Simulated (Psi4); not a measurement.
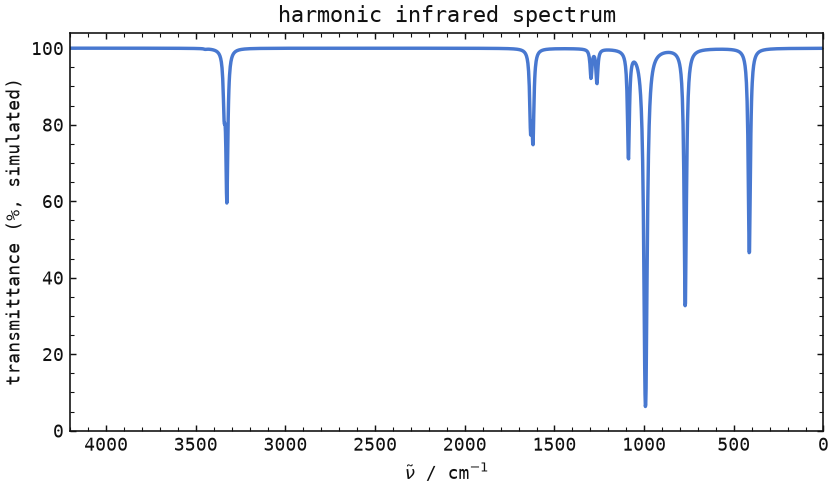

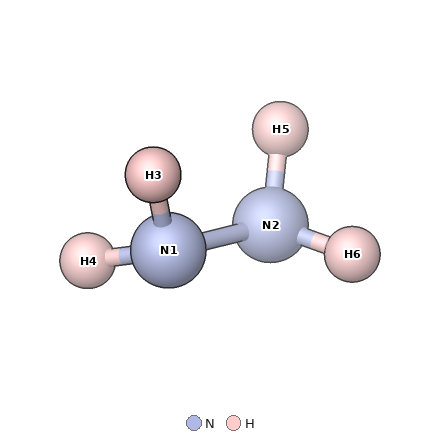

Infrared spectrum of N₂H₄, SMILES NN. Unscaled harmonic wavenumbers and double-harmonic intensities, BP86/cc-pVTZ in Psi4 1.11, at a geometry relaxed at this level, isolated molecule. Lorentzian lines of 12 cm⁻¹ full width. Close modes add up in the curve.

Q: Which is the highest mode?

A: 3449.1 cm⁻¹ (0.1 km/mol), a very weak line.

Q: Which lines are the most intense?

A: 992.5 cm⁻¹ (125.4 km/mol), 770.8 cm⁻¹ (50.9 km/mol) and 413.6 cm⁻¹ (35.1 km/mol).

Q: List the modes.

A:
```csv
cm⁻¹,km/mol
413.6,35.1
770.8,50.9
992.5,125.4
1087.6,15.1
1263.3,4.2
1296.3,3.5
1620.1,11.5
1633.2,9.5
3327.1,22.3
3341.9,6.6
3440.8,0.0
3449.1,0.1
```

The Psi4 run behind this (6 atoms in its input) took 4.1 min on one thread of Intel Xeon Platinum 8375C (Ice Lake). Command: `psi4 -i input.dat -o output.dat -n 1`. The host was shared with other jobs.
